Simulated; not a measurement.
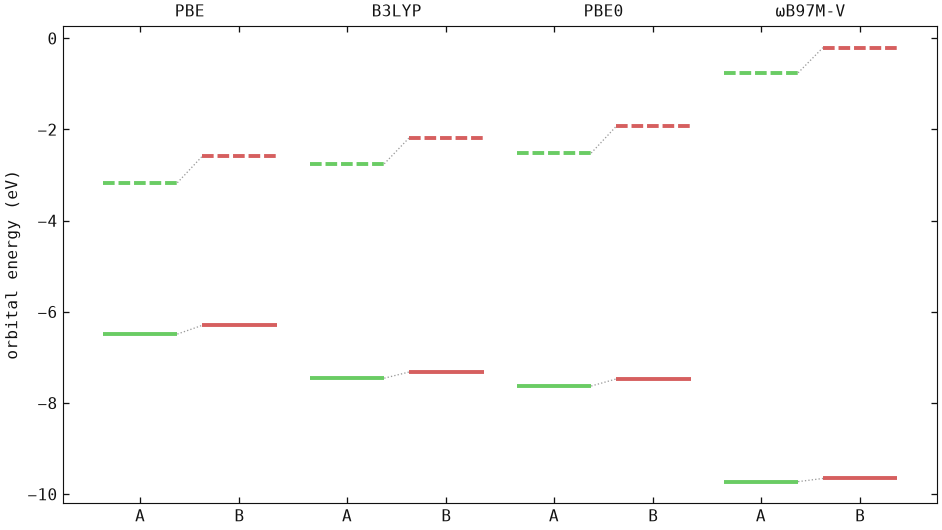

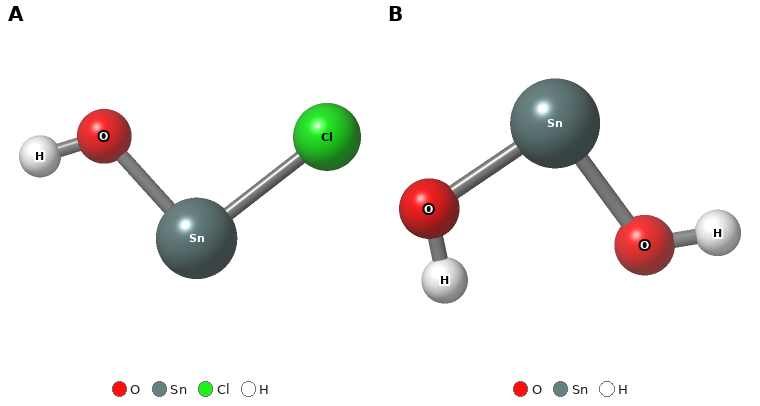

One change: A, SnHOCl (SMILES [OH][Sn][Cl]), becomes B, SnH₂O₂ (SMILES [OH][Sn][OH]). Cl on Sn is replaced by OH. HOMO (solid) and LUMO (dashed) computed in def2-TZVPP at PBE0-D4/def2-TZVP geometries, both minima by their frequencies, gas phase.

What does the change do to HOMO and LUMO?

Answer. PBE: the HOMO rises by 0.19 eV, the LUMO rises by 0.58 eV, and the separation goes from 3.32 to 3.71 eV. B3LYP: the HOMO rises by 0.14 eV, the LUMO rises by 0.57 eV, and the separation goes from 4.70 to 5.14 eV. PBE0: the HOMO rises by 0.15 eV, the LUMO rises by 0.58 eV, and the separation goes from 5.11 to 5.54 eV. ωB97M-V: the HOMO rises by 0.07 eV, the LUMO rises by 0.55 eV, and the separation goes from 8.97 to 9.45 eV.

Do the functionals agree on the effect?

Answer. They agree on the direction for both levels; the HOMO shift lies between 0.07 and 0.19 eV and the LUMO shift between 0.55 and 0.58 eV, while the separations themselves differ by up to 5.7 eV between functionals.

Known limits of this run: core potentials past krypton; spin-orbit coupling is left out, and with Sn it can shift these values.
